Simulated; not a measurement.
**C₂H₆AlBr (SMILES [CH3][Al]([CH3])[Br]): density, localisation and related maps**

Input

```
crystal:
  periodic: [false, false, false]
  atoms:
    - {symbol: C, position_ang: [-2.007339, -1.800417, 0.753956]}
    - {symbol: C, position_ang: [0.620868, -2.372836, -1.420330]}
    - {symbol: Al, position_ang: [-0.258072, -2.529257, 0.309011]}
    - {symbol: Br, position_ang: [0.827975, -3.652684, 1.969166]}
    - {symbol: H, position_ang: [-2.478340, -1.265782, -0.087134]}
    - {symbol: H, position_ang: [-2.699327, -2.598598, 1.074776]}
    - {symbol: H, position_ang: [-1.940552, -1.098822, 1.603703]}
    - {symbol: H, position_ang: [-0.007307, -2.804578, -2.219918]}
    - {symbol: H, position_ang: [0.768279, -1.311485, -1.689259]}
    - {symbol: H, position_ang: [1.603045, -2.868674, -1.458771]}
basis:
  gaussian:
    orbitals: def2-TZVPD
output:
  forces: true
  orbitals: {seedname: orbitals}
hamiltonian:
  xc: {name: PBE0}
```

Command:

```sh
dft run input.yaml --threads 2 --pin off --max-ram 4350MiB --events-out events.jsonl --progress --plain --runs-dir runs
```

Geometry: r2SCAN-D4/def2-SVP.

These are results of an electronic-structure code, isolated molecule in a Gaussian basis; Kohn-Sham density functional theory, functional PBE0, not measurements.

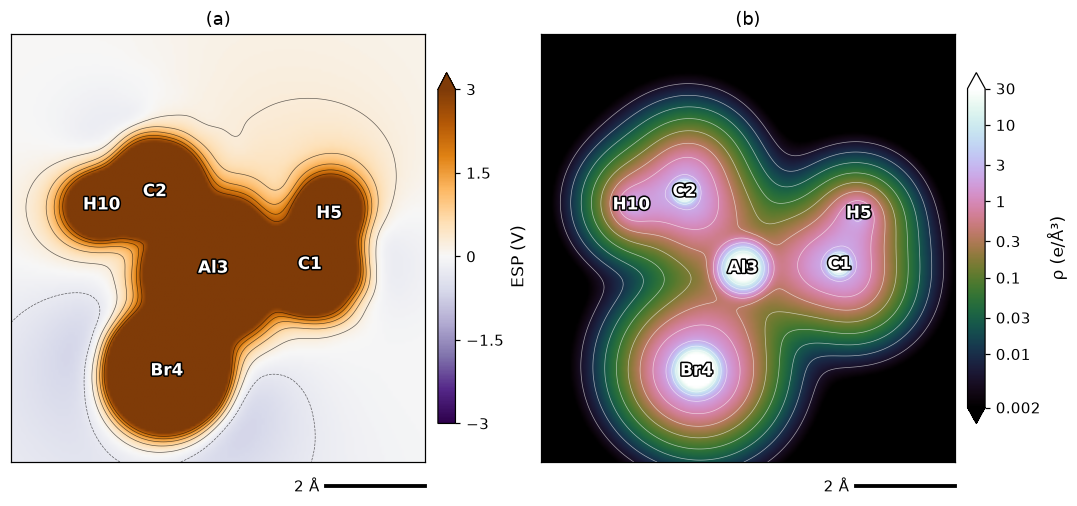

Figure 1. (a) electrostatic potential; (b) electron density on the plane of atoms C1, Al3 and C2.

Q: Interpret the plot.

A: The plane passes through C, Al, Br and H nuclei.
C–Al (1.95 Å): the density is about 0.73 e/Å³ at the midpoint.
Al–Br (2.28 Å): the density is about 0.63 e/Å³ at the midpoint.
C–H (1.10 Å): ρ at the midpoint is about 1.9 e/Å³.
In this plane, outside the dense part of the molecule, the potential is most negative (−0.7 V) near Br4.

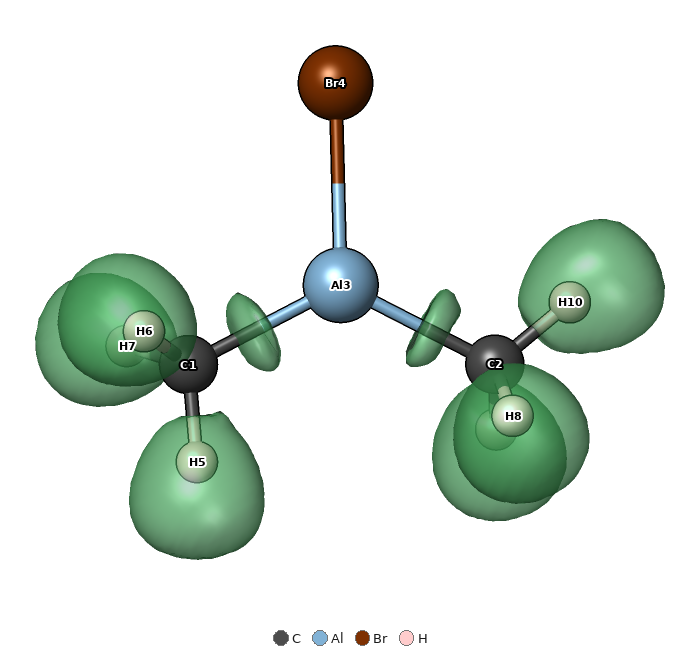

Figure 2. Isosurface of the ELF at 0.9 (green), seen at a tilt. Core shells and regions of very low density are left out.

Q: Identify the bonds, lone pairs and shells in this picture.

A: At this value the surface marks out two regions between bonded Al–C atoms (shared pairs) and six regions around hydrogen nuclei. Along the contacts the grid gives the following. C–Al (1.95 Å): the ELF peaks at about 0.95 between the atoms (a shared but strongly polarised pair). Al–Br (2.28 Å): the ELF peaks at about 0.85 in the valence shell of Br, 1.1 Å from its nucleus, and is about 0.80 at the midpoint.

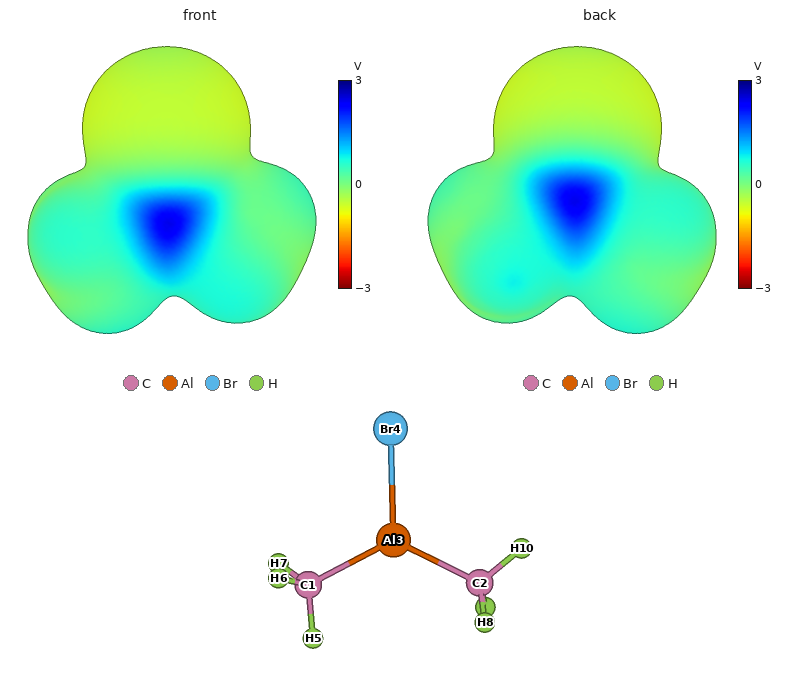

Figure 3. The molecular electrostatic potential painted on the density surface at 0.001 e/bohr³, seen from the front and from behind; the colour scale runs from red (negative) to blue (positive). The bare structure is drawn below in the same view.

Q: Where is the surface potential most negative and most positive?

A: The most negative region (about −0.6 V) lies over Br4, the most positive (about +2.3 V) over Al3.

Q: What dipole moment does the calculation give?

A: Its dipole moment is 2.18 D.

Cost: the run behind this (10 atoms in its input) took 10 s of wall time on 2 threads of Arm Neoverse V1. The host was shared, so the time is rough. The program was a development build.
